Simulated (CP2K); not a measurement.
# GFN2-xTB run of C3H7F (2-fluoropropane)

What is the energy change on altering one bond length of C3H7F (2-fluoropropane) at GFN2-xTB? 

The results are computed with CP2K 2026.2.

2 further runs of the same task are left out: 2 that didn't finish.

**1. The molecule**

C3H7F has 11 atoms, charge 0, and is taken as a singlet. As SMILES, `CC(C)F`. The coordinates come from a PBE0-D4/def2-TZVP relaxation.

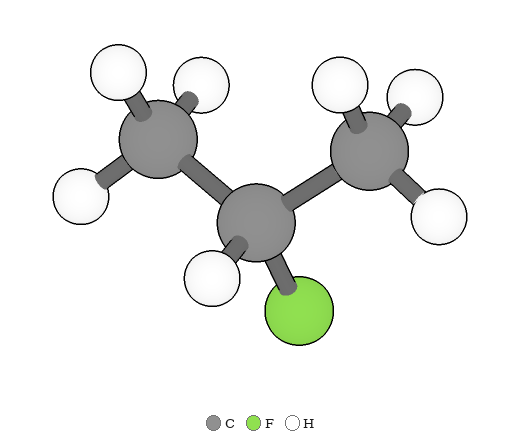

The structure, seen from a chosen angle (carbon grey, fluorine green, hydrogen white).

**2. A single-point energy at GFN2-xTB**

run.inp reads:

```
&FORCE_EVAL
   METHOD Quickstep
   &DFT
      CHARGE 0
      MULTIPLICITY 1
      # Quickstep
      &QS
         METHOD XTB
         EPS_DEFAULT 1.0E-10
         &XTB
            GFN_TYPE TBLITE
            &TBLITE
               METHOD GFN2
            &END TBLITE
            CHECK_ATOMIC_CHARGES F
         &END XTB
      &END QS
      # no periodic images
      &POISSON
         PERIODIC NONE
         POISSON_SOLVER ANALYTIC
      &END POISSON
      &SCF
         SCF_GUESS ATOMIC
         EPS_SCF 1.0E-06
         MAX_SCF 150
         ADDED_MOS 8
         &DIAGONALIZATION
            ALGORITHM STANDARD
         &END DIAGONALIZATION
         &MIXING
            METHOD DIRECT_P_MIXING
            ALPHA 0.4
         &END MIXING
         &SMEAR ON
            METHOD FERMI_DIRAC
            ELECTRONIC_TEMPERATURE [K] 300
         &END SMEAR
      &END SCF
      # extra output
      &PRINT
         &MOMENTS
            PERIODIC F
            REFERENCE COM
            MAX_MOMENT 1
         &END MOMENTS
         &MO ON
            ENERGIES T
            OCCUPATION_NUMBERS T
            NDIGITS 6
            &EACH
               QS_SCF 0
            &END EACH
            ADD_LAST NUMERIC
         &END MO
         &HIRSHFELD OFF
         &END HIRSHFELD
      &END PRINT
   &END DFT
   &SUBSYS
      # box in angstrom
      &CELL
         ABC [angstrom] 13 13.6 13.1
         PERIODIC NONE
      &END CELL
      &COORD
         C      6.194550     7.821400     5.700100
         C      5.949450     6.469700     6.321800
         C      7.055450     6.010100     7.237800
         F      5.814950     5.533900     5.294700
         H      5.387150     8.079700     5.013100
         H      6.248450     8.590400     6.474100
         H      7.136750     7.820200     5.147100
         H      4.992450     6.469100     6.856800
         H      8.007550     5.987600     6.702500
         H      6.846350     5.009600     7.619700
         H      7.151850     6.690700     8.086900
      &END COORD
   &END SUBSYS
&END FORCE_EVAL

&GLOBAL
   PROJECT_NAME run
   RUN_TYPE ENERGY
   PRINT_LEVEL MEDIUM
&END GLOBAL
```

Command:

```
$ OMP_NUM_THREADS=1 cp2k.psmp -i run.inp -o run.out
```

The program printed:

```text
CP2K| version string:                                       CP2K version 2026.2
[...]
 GLOBAL| Method name                                                        CP2K
[...]
 GLOBAL| Run type                                                         ENERGY
[...]
                             - Atoms:                                         11
[...]
                             - Spherical basis functions:                     23
[...]
 Number of electrons:                                                         26
[...]
  *** SCF run converged in    10 steps ***
[...]
  Fermi energy:                                                -0.01549127595635
[...]
 TB_DIPOLE| Moment [Debye]          0.52528987       1.50241202       1.47581724
 TB_DIPOLE| Derivative [a.u.]       0.00000000       0.00000000       0.00000000
[...]
 ENERGY| Total FORCE_EVAL ( QS ) energy [hartree]            -14.728400615841084
[...]
```

It took 0.2 s on 1 thread of Arm Neoverse V2, shared host.

**3. The distorted shape, same level**

run.inp reads:

```
&FORCE_EVAL
    METHOD QUICKSTEP
    &DFT
        # Quickstep
        &QS
            METHOD XTB
            EPS_DEFAULT 1.0E-10
            &XTB
                GFN_TYPE TBLITE
                &TBLITE
                    METHOD GFN2
                &END TBLITE
                CHECK_ATOMIC_CHARGES F
            &END XTB
        &END QS
        &POISSON
            PERIODIC NONE
            POISSON_SOLVER ANALYTIC
        &END POISSON
        &SCF
            SCF_GUESS ATOMIC
            EPS_SCF 1.0E-06
            MAX_SCF 150
            ADDED_MOS 8
            &DIAGONALIZATION
                ALGORITHM STANDARD
            &END DIAGONALIZATION
            &MIXING
                METHOD DIRECT_P_MIXING
                ALPHA 0.4
            &END MIXING
            &SMEAR ON
                METHOD FERMI_DIRAC
                ELECTRONIC_TEMPERATURE [K] 300
            &END SMEAR
        &END SCF
        &PRINT
            &MOMENTS
                PERIODIC F
                REFERENCE COM
                MAX_MOMENT 1
            &END MOMENTS
            &MO ON
                ENERGIES T
                OCCUPATION_NUMBERS T
                NDIGITS 6
                &EACH
                    QS_SCF 0
                &END EACH
                ADD_LAST NUMERIC
            &END MO
            &HIRSHFELD OFF
            &END HIRSHFELD
        &END PRINT
    &END DFT
    &SUBSYS
        &CELL
            ABC 13 13.6 13.1
            PERIODIC NONE
        &END CELL
        &COORD
            C      6.194550     7.821400     5.700100
            C      5.949450     6.469700     6.321800
            C      7.055450     6.010100     7.237800
            F      5.814950     5.533900     5.294700
            H      5.387150     8.079700     5.013100
            H      6.248450     8.590400     6.474100
            H      7.278104     7.820020     5.064136
            H      4.992450     6.469100     6.856800
            H      8.007550     5.987600     6.702500
            H      6.846350     5.009600     7.619700
            H      7.151850     6.690700     8.086900
        &END COORD
    &END SUBSYS
&END FORCE_EVAL

&GLOBAL
    PROJECT_NAME run
    RUN_TYPE ENERGY
    PRINT_LEVEL MEDIUM
&END GLOBAL
```

Command:

```
$ OMP_NUM_THREADS=1 cp2k.psmp -i run.inp -o run.out
```

The program printed:

```text
CP2K| version string:                                       CP2K version 2026.2
[...]
 GLOBAL| Method name                                                        CP2K
[...]
 GLOBAL| Run type                                                         ENERGY
[...]
                             - Atoms:                                         11
[...]
                             - Spherical basis functions:                     23
[...]
 Number of electrons:                                                         26
[...]
  *** SCF run converged in    11 steps ***
[...]
  Fermi energy:                                                -0.05775584257583
[...]
 TB_DIPOLE| Moment [Debye]          0.43026718       1.47346559       1.54570765
 TB_DIPOLE| Derivative [a.u.]       0.00000000       0.00000000       0.00000000
[...]
 ENERGY| Total FORCE_EVAL ( QS ) energy [hartree]            -14.716381625776030
[...]
```

Run time: 0.2 s. Hardware: 1 thread of Arm Neoverse V2, shared host.

**4. Summary of results**

Level: GFN2-xTB.

| quantity | value |
| --- | --- |
| first shape: total energy | -14.72840 Eh |
| first shape: dipole moment (from atomic charges alone) | 2.17 D |
| first shape: HOMO energy | -11.87 eV |
| first shape: LUMO energy | 0.47 eV |
| first shape: HOMO–LUMO gap | 12.34 eV |
| first shape: dispersion energy | -10.98 kJ/mol |
| distorted shape: total energy | -14.71638 Eh |
| distorted shape: dipole moment (from atomic charges alone) | 2.18 D |
| distorted shape: HOMO energy | -11.86 eV |
| distorted shape: LUMO energy | -0.68 eV |
| distorted shape: HOMO–LUMO gap | 11.19 eV |
| distorted shape: dispersion energy | -11.02 kJ/mol |
| energy change with the C1–H7 bond stretched from 1.092 to 1.256 Å | 0.327 eV |

With the C1–H7 bond stretched from 1.092 to 1.256 Å the energy rises by 0.33 eV (7.5 kcal/mol). The first shape isn't relaxed at this level, so the change isn't measured from a minimum. The dipole (first shape) comes from point charges on the atoms alone, without atomic dipoles, so it is partial. The dipole (distorted shape) comes from point charges on the atoms alone, without atomic dipoles, so it is partial.
